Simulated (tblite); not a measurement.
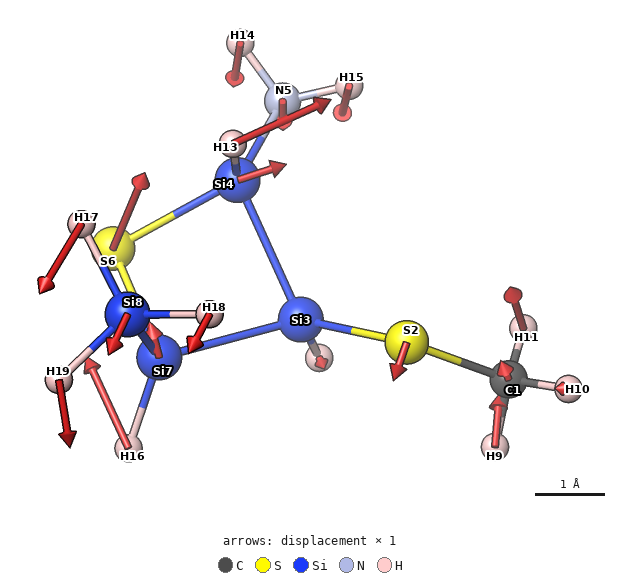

This is a relaxation of CH$_{11}$NS$_{2}$Si$_{4}$. The starting structure is drawn; red arrows show the displacements, at their true length. The two geometries are superimposed by the best rigid fit.

A ball-and-stick model, seen at a tilt.

Level of theory: GFN2-xTB geometry optimisation, gas phase (tblite 0.8.0). 

Question: What happened in the run?

Answer: The energy falls by 23.8 kcal/mol in 205 geometry steps. The largest moves after the best rigid fit, 1.69 Å, are those of S and H atoms. Largest moves by element: S 1.69 Å, H 1.68 Å, Si 0.77 Å, N 0.72 Å, C 0.36 Å. Among the contacts that change: Si–Si 2.249 → 2.350 Å, Si–Si 2.238 → 2.333 Å, S–Si 2.104 → 2.166 Å, S–Si 2.157 → 2.204 Å. Bond angles that change, for instance: Si–Si–H 110.1° → 125.5°, S–Si–H 115.6° → 102.3°, Si–Si–H 110.6° → 123.4°. Among other motions, torsion angles change about Si–Si by about 45°, S–Si by about 45°, S–Si by about 40°.

The GFN2-xTB geometry optimisation behind this (19 atoms in its input) took 3.1 s (wall time) on one thread of Arm Neoverse V1, with a peak memory of 0.18 GiB. The host was shared with other jobs.
